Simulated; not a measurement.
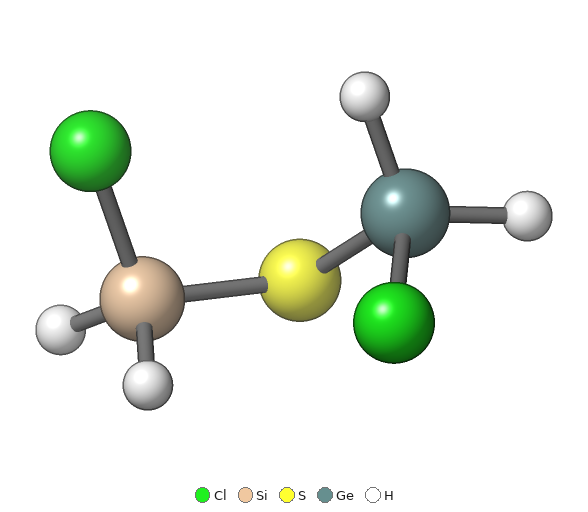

Computed geometry: PBE0-D4/def2-TZVP optimisation. No frequency run is at hand to confirm it as a minimum. Program: an electronic-structure code.

At this fixed geometry, give HOMO–LUMO gap (eV), dipole (D) at these levels: B3LYP-D4/def2-TZVPP; PBE-D4/def2-TZVPP; r2SCAN-D4/def2-TZVPP; ωB97M-V/def2-TZVPP.

| level | HOMO–LUMO gap (eV) | dipole (D) |
| --- | --- | --- |
| B3LYP-D4/def2-TZVPP | 6.66 | 1.04 |
| PBE-D4/def2-TZVPP | 5.06 | 1.00 |
| r2SCAN-D4/def2-TZVPP | 5.62 | 1.03 |
| ωB97M-V/def2-TZVPP | 11.30 | 1.06 |

Time and hardware: 4 timed runs behind this (inputs of 9 atoms) took 14 to 18 s of wall time each, on one NVIDIA H100 GPU, with 2 threads of AMD EPYC 7R13. The hosts and some GPUs were shared with other jobs. The program was a development build.
